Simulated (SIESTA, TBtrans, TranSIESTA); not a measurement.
# 11 atomic layers of ZnSe(001), Se-terminated, between Al(100) leads (relaxed at zero bias, lead layers held): electron transport, part 3 of 4

A study of how the conductance of 11 atomic layers of ZnSe(001), Se-terminated, between Al(100) leads (relaxed at zero bias, lead layers held) changes with the level of theory. The current runs along the third cell vector; the first and last atoms are layers of the leads.

SIESTA 5.4.2, TranSIESTA 5.4.2 and TBtrans 5.4.2; PBE, numerical atomic orbitals (DZP), PseudoDojo norm-conserving files converted to PSML; other levels are named step by step (the session's first sound run).

So far, conductance (G₀): step 5 (transmission at zero bias) 0.00345. Also open channels of the lead: step 5 3.17.

### 7. T(E) at 0 V, case periodic cell

This step: PBE, numerical atomic orbitals (DZP), PseudoDojo norm-conserving files converted to PSML; Hamiltonian of the periodic cell between leads' self-energies (TBtrans 5.4.2).

TBT.fdf

```
TS.Voltage 0 eV
TBT.HS DEV.TSHS
%block TBT.k
  12 0 0 0.0
  0 12 0 0.0
  0 0 1 0.0
%endblock TBT.k
%block TBT.Contour.line
  from -0.62 eV to 0.62 eV
  delta 0.04 eV
  method mid-rule
%endblock TBT.Contour.line
TBT.T.Bulk true
TBT.DOS.Gf true
TBT.T.Eig 0
TBT.Elecs.Eta 0.0001 eV
%include DEV.fdf
```

Launch:

```bash
OMP_NUM_THREADS=1 mpirun -n 4 tbtrans TBT.fdf > periodic.tbt0.out
```

Log:

```text
[set-up: chosen lines alone; mixer, timer, moment and ruler lines and repeats of a warning are left out throughout]
                           *  WELCOME TO TBtrans  *
reinit: Reading from file TBT.fdf
reinit: System Label: DEV
tbt: Number of transport k-points = 74
tbt: Electronic temperature (reference)             =  300.0000 K
tbt: No applied bias
tbt:           >> Electrodes <<
tbt: >> Left
tbt:   Chemical shift                               =    0.000000 eV
tbt:   Electronic temperature                       =  300.000000 K
[...]
tbt:   Electronic temperature                       =  300.000000 K
tbt:   Electrode self-energy imaginary Eta          =  0.1000E-03 eV
ts:              >> TBtrans contour <<
 Left principal cell is perfect!
 Right principal cell is perfect!
Region (21): [A]-device
  [ 9 -- 29 ]
  [ 1 -- 8 ]
  [ 9 -- 14 ]
  [ 30 -- 37 ]
  [ 23 -- 29 ]
Region (4): [TRI] device region
tbt: [memory] sum of electrode and sparse: 22.729 MB
tbt: Estimated file size of DEV.TBT.nc: 4.769 MB
[...]
Currents (ensure entire Fermi function window):
Left -> Right, V [V] / I [A]:  0.00000     V /  0.00000     A
Left -> Right, V [V] / P [W]:  0.00000     V /  0.00000     W
```

It took 85 s on 4 MPI ranks of Arm Neoverse V1, shared host; peak memory 0.26 GiB.

One spin. The transmission by energy, zero at the Fermi level:

```
energy (eV)  transmission
     -0.600       0.00202
     -0.520       0.00544
     -0.480        0.0131
     -0.440        0.0126
     -0.400       0.00940
     -0.320       0.00519
     -0.240       0.00377
     -0.160       0.00315
     -0.120       0.00282
     -0.040       0.00319
      0.000       0.00303
      0.040       0.00311
      0.120       0.00302
      0.160        0.0133
      0.200        0.0135
      0.240       0.00600
      0.320       0.00582
      0.400        0.0111
      0.440        0.0138
      0.520        0.0119
      0.600        0.0154
```

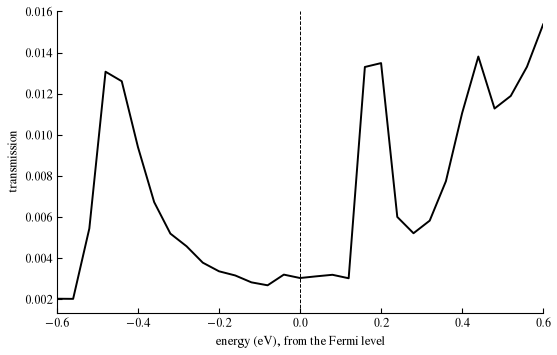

Transmission against energy.

The conductance is 0.00310 G0, 10 % under that of the case PBE, DZP. Per area that is a resistance of 0.678 Ω µm².

### 8. Self-consistent junction, 0 V, case basis SZP, periodic cell

This step: PBE, numerical atomic orbitals (SZP), PseudoDojo norm-conserving files converted to PSML; periodic run of the junction (SIESTA 5.4.2).

Changed here: basis SZP, periodic cell. A smaller basis is cheaper as a rule and a larger one more complete; the conductance shows what that is worth. The electrode was run again at this level first.

DEV.fdf

```
SystemLabel DEV
NumberOfAtoms 37
NumberOfSpecies 3
%block ChemicalSpeciesLabel
  1 13 Al
  2 34 Se
  3 30 Zn
%endblock ChemicalSpeciesLabel
LatticeConstant 1.0 Ang
%block LatticeVectors
  4.040000 0.000000 0.000000
  0.000000 4.040000 0.000000
  0.000000 0.000000 41.561637
%endblock LatticeVectors
AtomicCoordinatesFormat Ang
%block AtomicCoordinatesAndAtomicSpecies
  0.000000 0.000000 1.010000 1
  2.020000 2.020000 1.010000 1
  2.020000 0.000000 3.030000 1
  0.000000 2.020000 3.030000 1
  0.000000 0.000000 5.050000 1
  2.020000 2.020000 5.050000 1
  2.020000 0.000000 7.070000 1
  0.000000 2.020000 7.070000 1
  -0.000000 0.000000 8.907755 1
  2.020000 2.020000 8.955792 1
  2.020000 0.000000 10.690767 1
  0.000000 2.020000 10.875821 1
  -0.000000 0.000000 12.803717 2
  2.020000 0.000000 14.260824 3
  2.020000 2.020000 15.642280 2
  0.000000 2.020000 17.021213 3
  -0.000000 -0.000000 18.398344 2
  2.020000 -0.000000 19.772836 3
  2.020000 2.020000 21.148018 2
  -0.000000 2.020000 22.525328 3
  0.000000 0.000001 23.905382 2
  2.020000 0.000000 25.289018 3
  2.020000 2.020000 26.749376 2
  2.020000 -0.000000 28.864421 1
  0.000000 2.020000 28.678355 1
  -0.000000 -0.000000 30.613083 1
  2.020000 2.020000 30.666265 1
  2.020000 -0.000000 32.543617 1
  0.000000 2.020000 32.548880 1
  0.000000 0.000000 34.491637 1
  2.020000 2.020000 34.491637 1
  2.020000 0.000000 36.511637 1
  0.000000 2.020000 36.511637 1
  0.000000 0.000000 38.531637 1
  2.020000 2.020000 38.531637 1
  2.020000 0.000000 40.551637 1
  0.000000 2.020000 40.551637 1
%endblock AtomicCoordinatesAndAtomicSpecies
XC.Functional GGA
XC.Authors PBE
PAO.BasisSize SZP
PAO.EnergyShift 0.01 Ry
PAO.SplitNorm 0.15
Mesh.Cutoff 300 Ry
ElectronicTemperature 300 K
Spin non-polarized
MaxSCFIterations 200
SCF.MustConverge true
SCF.DM.Tolerance 0.0001
SCF.H.Tolerance 0.001 eV
SCF.Mixer.Method Pulay
SCF.Mixer.Weight 0.05
SCF.Mixer.History 10
WriteMullikenPop 1
%block kgrid.MonkhorstPack
  6 0 0 0.0
  0 6 0 0.0
  0 0 2 0.0
%endblock kgrid.MonkhorstPack
%block TS.Elecs
  Left
  Right
%endblock TS.Elecs
%block TS.Elec.Left
  HS ELEC.TSHS
  DM-init bulk
  chemical-potential Left
  semi-inf-direction -A3
  electrode-position 1
  bulk true
  Eta 0.0001 eV
  Out-of-core true
  tbt.Out-of-core false
%endblock TS.Elec.Left
%block TS.Elec.Right
  HS ELEC.TSHS
  DM-init bulk
  chemical-potential Right
  semi-inf-direction +A3
  electrode-position end -1
  bulk true
  Eta 0.0001 eV
  Out-of-core true
  tbt.Out-of-core false
%endblock TS.Elec.Right
%block TS.ChemPots
  Left
  Right
%endblock TS.ChemPots
%block TS.ChemPot.Left
  mu V/2
  contour.eq
    begin
      C-Left
      T-Left
    end
%endblock TS.ChemPot.Left
%block TS.Contour.C-Left
  part circle
  from -150.0 eV + V/2 to -10 kT + V/2
  points 40
  method g-legendre
%endblock TS.Contour.C-Left
%block TS.Contour.T-Left
  part tail
  from prev to inf
  points 10
  method g-fermi
%endblock TS.Contour.T-Left
%block TS.ChemPot.Right
  mu -V/2
  contour.eq
    begin
      C-Right
      T-Right
    end
%endblock TS.ChemPot.Right
%block TS.Contour.C-Right
  part circle
  from -150.0 eV - V/2 to -10 kT - V/2
  points 40
  method g-legendre
%endblock TS.Contour.C-Right
%block TS.Contour.T-Right
  part tail
  from prev to inf
  points 10
  method g-fermi
%endblock TS.Contour.T-Right
TS.Elecs.Neglect.Principal true
TS.Contours.Eq.Pole 2.5 eV
%block TS.Contours.nEq
  neq
%endblock TS.Contours.nEq
%block TS.Contour.nEq.neq
  part line
  from -|V|/2 - 5 kT to |V|/2 + 5 kT
  delta 0.02 eV
  method mid-rule
%endblock TS.Contour.nEq.neq
Diag.ParallelOverK true
SaveElectrostaticPotential true
DM.UseSaveDM true
SolutionMethod diagon
TS.HS.Save true
```

Launch:

```bash
OMP_NUM_THREADS=1 mpirun -n 4 siesta DEV.fdf > szp.scf0.out
```

Log:

```text
[...]
initatomlists: Number of atoms, orbitals, and projectors:     37   383   666
siesta: k-grid: Number of k-points = 46
Attempting to read DM from file... Failed...
InitMesh: MESH = 48 x 48 x 450 = 1036800
[...]
iscf     Eharris(eV)        E_KS(eV)     FreeEng(eV)     dDmax    Ef(eV) dHmax(eV)
[...]
scf:   57   -49847.286956   -49847.286956   -49847.315724  0.000034 -3.373872  0.002064
   scf:   58   -49847.286955   -49847.286956   -49847.315724  0.000021 -3.373926  0.001433
   scf:   59   -49847.286955   -49847.286955   -49847.315724  0.000008 -3.373932  0.001181
   scf:   60   -49847.286955   -49847.286955   -49847.315724  0.000009 -3.373882  0.000540
[...]
SCF Convergence by DM+H criterion
max |DM_out - DM_in|         :     0.0000093413
max |H_out - H_in|      (eV) :     0.0005402746
SCF cycle converged after 60 iterations
siesta:         Total =  -49847.286955
siesta:         Fermi =      -3.373882
Job completed
```

It took 6.4 min on 4 MPI ranks; peak memory 1.6 GiB.

Counted from each run's Fermi level, the end layer's on-site energies lie 0.11 eV from those of the bulk electrode, a step that scatters a little. The largest force on an atom between the electrode layers is 0.80 eV/Å.

### 9. T(E) at 0 V, case basis SZP, periodic cell

This step: PBE, numerical atomic orbitals (SZP), PseudoDojo norm-conserving files converted to PSML; Hamiltonian of the periodic cell between leads' self-energies (TBtrans 5.4.2).

TBT.fdf is that of step 7.

Launch:

```bash
OMP_NUM_THREADS=1 mpirun -n 4 tbtrans TBT.fdf > szp.tbt0.out
```

Log:

```text
[set-up: chosen lines alone; mixer, timer, moment and ruler lines and repeats of a warning are left out throughout]
                           *  WELCOME TO TBtrans  *
reinit: Reading from file TBT.fdf
reinit: System Label: DEV
tbt: Number of transport k-points = 74
tbt: Electronic temperature (reference)             =  300.0000 K
tbt: No applied bias
tbt:           >> Electrodes <<
tbt: >> Left
tbt:   Chemical shift                               =    0.000000 eV
tbt:   Electronic temperature                       =  300.000000 K
[...]
tbt:   Electronic temperature                       =  300.000000 K
tbt:   Electrode self-energy imaginary Eta          =  0.1000E-03 eV
ts:              >> TBtrans contour <<
 Left principal cell is perfect!
 Right principal cell is perfect!
Region (21): [A]-device
  [ 9 -- 29 ]
  [ 1 -- 8 ]
  [ 9 -- 14 ]
  [ 30 -- 37 ]
  [ 23 -- 29 ]
Region (4): [TRI] device region
tbt: [memory] sum of electrode and sparse: 13.785 MB
tbt: Estimated file size of DEV.TBT.nc: 3.385 MB
[...]
Currents (ensure entire Fermi function window):
Left -> Right, V [V] / I [A]:  0.00000     V /  0.00000     A
Left -> Right, V [V] / P [W]:  0.00000     V /  0.00000     W
```

It took 32 s on 4 MPI ranks; peak memory 0.24 GiB.

One spin. Table of transmission by energy, zero at the Fermi level:

```
energy (eV)  transmission
     -0.600        5.0e-4
     -0.480        9.4e-4
     -0.360       0.00102
     -0.320        5.8e-4
     -0.200        4.6e-4
     -0.080        5.2e-4
      0.000        3.9e-4
      0.080        2.5e-4
      0.200        3.4e-4
      0.320        5.9e-4
      0.400        6.1e-4
      0.480        4.5e-4
      0.600       0.00122
```

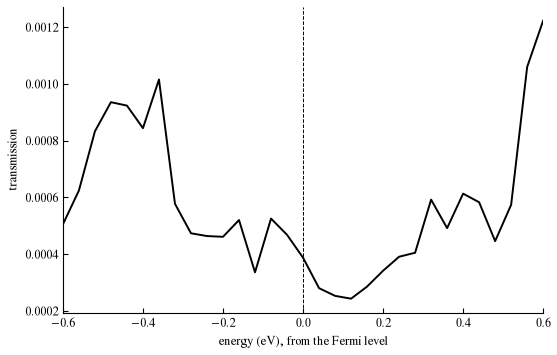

Transmission against energy.

The conductance is 3.8e-4 G0, 0.11 times that of the case PBE, DZP. Per area that is a resistance of 5.60 Ω µm².

### 10. The junction at zero bias, case functional LDA, periodic cell

This step: LDA, numerical atomic orbitals (DZP), PseudoDojo norm-conserving files converted to PSML; periodic run of the junction (SIESTA 5.4.2).

Changed here: functional LDA, periodic cell. The functional moves the levels of the channel against the Fermi level. The electrode was run again at this level first.

Edit DEV.fdf of step 8 so:

```diff
@@ -54,5 +54,5 @@
 %endblock AtomicCoordinatesAndAtomicSpecies
-XC.Functional GGA
-XC.Authors PBE
-PAO.BasisSize SZP
+XC.Functional LDA
+XC.Authors PW92
+PAO.BasisSize DZP
 PAO.EnergyShift 0.01 Ry
```

Launch:

```bash
OMP_NUM_THREADS=1 mpirun -n 4 siesta DEV.fdf > lda.scf0.out
```

Log:

```text
[...]
initatomlists: Number of atoms, orbitals, and projectors:     37   541   666
siesta: k-grid: Number of k-points = 46
Attempting to read DM from file... Failed...
InitMesh: MESH = 48 x 48 x 450 = 1036800
[...]
iscf     Eharris(eV)        E_KS(eV)     FreeEng(eV)     dDmax    Ef(eV) dHmax(eV)
[...]
scf:   53   -49864.625193   -49864.625193   -49864.651457  0.000016 -3.778461  0.001313
   scf:   54   -49864.625193   -49864.625193   -49864.651457  0.000033 -3.778518  0.001263
   scf:   55   -49864.625193   -49864.625193   -49864.651457  0.000027 -3.778556  0.001065
   scf:   56   -49864.625192   -49864.625193   -49864.651457  0.000035 -3.778588  0.000599
[...]
SCF Convergence by DM+H criterion
max |DM_out - DM_in|         :     0.0000348963
max |H_out - H_in|      (eV) :     0.0005992078
SCF cycle converged after 56 iterations
siesta:         Total =  -49864.625193
siesta:         Fermi =      -3.778588
Job completed
```

Wall time 11 min (4 MPI ranks); peak memory 2 GiB.

Counted from each run's Fermi level, the end layer's on-site energies lie 0.12 eV from those of the bulk electrode, a step that scatters a little.

### 11. Transmission at zero bias, case functional LDA, periodic cell

This step: LDA, numerical atomic orbitals (DZP), PseudoDojo norm-conserving files converted to PSML; Hamiltonian of the periodic cell between leads' self-energies (TBtrans 5.4.2).

TBT.fdf is that of step 9.

Launch:

```bash
OMP_NUM_THREADS=1 mpirun -n 4 tbtrans TBT.fdf > lda.tbt0.out
```

Log:

```text
[set-up: chosen lines alone; mixer, timer, moment and ruler lines and repeats of a warning are left out throughout]
                           *  WELCOME TO TBtrans  *
reinit: Reading from file TBT.fdf
reinit: System Label: DEV
tbt: Number of transport k-points = 74
tbt: Electronic temperature (reference)             =  300.0000 K
tbt: No applied bias
tbt:           >> Electrodes <<
tbt: >> Left
tbt:   Chemical shift                               =    0.000000 eV
tbt:   Electronic temperature                       =  300.000000 K
[...]
tbt:   Electronic temperature                       =  300.000000 K
tbt:   Electrode self-energy imaginary Eta          =  0.1000E-03 eV
ts:              >> TBtrans contour <<
 Left principal cell is perfect!
 Right principal cell is perfect!
Region (21): [A]-device
  [ 9 -- 29 ]
  [ 1 -- 8 ]
  [ 9 -- 14 ]
  [ 30 -- 37 ]
  [ 23 -- 29 ]
Region (4): [TRI] device region
tbt: [memory] sum of electrode and sparse: 22.713 MB
tbt: Estimated file size of DEV.TBT.nc: 4.769 MB
[...]
Currents (ensure entire Fermi function window):
Left -> Right, V [V] / I [A]:  0.00000     V /  0.00000     A
Left -> Right, V [V] / P [W]:  0.00000     V /  0.00000     W
```

Run time: 86 s. Hardware: 4 MPI ranks; peak memory 0.26 GiB.

One spin. Transmission against energy, zero at the Fermi level:

```
energy (eV)  transmission
     -0.600       0.00524
     -0.520       0.00303
     -0.440        0.0196
     -0.400        0.0140
     -0.320       0.00723
     -0.240       0.00518
     -0.160       0.00434
     -0.120       0.00404
     -0.040       0.00503
      0.000       0.00541
      0.040       0.00579
      0.120       0.00738
      0.160       0.00814
      0.200        0.0330
      0.240       0.00951
      0.320       0.00714
      0.400        0.0139
      0.440        0.0160
      0.520        0.0178
      0.600        0.0238
```

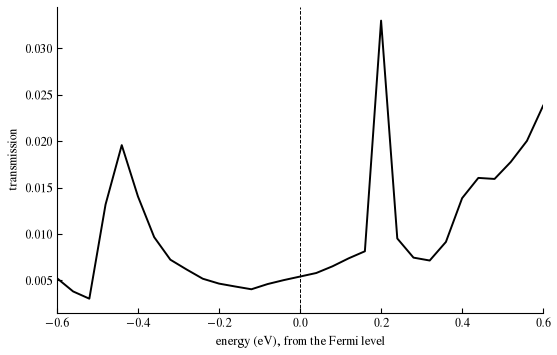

Transmission against energy.

The conductance is 0.00547 G0, 1.6 times that of the case PBE, DZP. The thermopower is negative, since T(E) rises through the Fermi level. A single transverse k-point gives 43 % of T at the Fermi level, so the value hangs on the mesh. Per area that is a resistance of 0.385 Ω µm².

### 12. The junction at zero bias

This step: PBE, numerical atomic orbitals (DZP), PseudoDojo norm-conserving files converted to PSML; periodic run of the junction (SIESTA 5.4.2).

 The transverse mesh named in this case acts in the transmission step alone.

Edit DEV.fdf of step 10 so:

```diff
@@ -54,4 +54,4 @@
 %endblock AtomicCoordinatesAndAtomicSpecies
-XC.Functional LDA
-XC.Authors PW92
+XC.Functional GGA
+XC.Authors PBE
 PAO.BasisSize DZP
```

Launch:

```bash
OMP_NUM_THREADS=1 mpirun -n 4 siesta DEV.fdf > dense.scf0.out
```

Log:

```text
[...]
initatomlists: Number of atoms, orbitals, and projectors:     37   541   666
siesta: k-grid: Number of k-points = 46
Attempting to read DM from file... Failed...
InitMesh: MESH = 48 x 48 x 450 = 1036800
[...]
iscf     Eharris(eV)        E_KS(eV)     FreeEng(eV)     dDmax    Ef(eV) dHmax(eV)
[...]
scf:   46   -49858.573563   -49858.573563   -49858.601688  0.000030 -3.518804  0.004148
   scf:   47   -49858.573562   -49858.573562   -49858.601688  0.000076 -3.518772  0.002632
   scf:   48   -49858.573562   -49858.573562   -49858.601688  0.000037 -3.518719  0.001313
   scf:   49   -49858.573563   -49858.573563   -49858.601688  0.000017 -3.518684  0.000922
[...]
SCF Convergence by DM+H criterion
max |DM_out - DM_in|         :     0.0000166358
max |H_out - H_in|      (eV) :     0.0009218928
SCF cycle converged after 49 iterations
siesta:         Total =  -49858.573563
siesta:         Fermi =      -3.518684
Job completed
```

Wall time 9.7 min (4 MPI ranks); peak memory 2 GiB.

Counted from each run's Fermi level, the end layer's on-site energies lie 0.11 eV from those of the bulk electrode, a step that scatters a little.

[end of part 3 of 4]

[Logs are printed without paths, hosts, clocks, repeated set-up lines and the standing remarks that a program may print on its own settings, such as how far it seeks lower states.]

[Hosts, paths, dates, database ids (printed as entryN), source tags and the programs' standing remarks are cut or masked in the printed files.]

[The hand estimate by Mott's formula is printed only where it lies within 25 % of the full integral.]
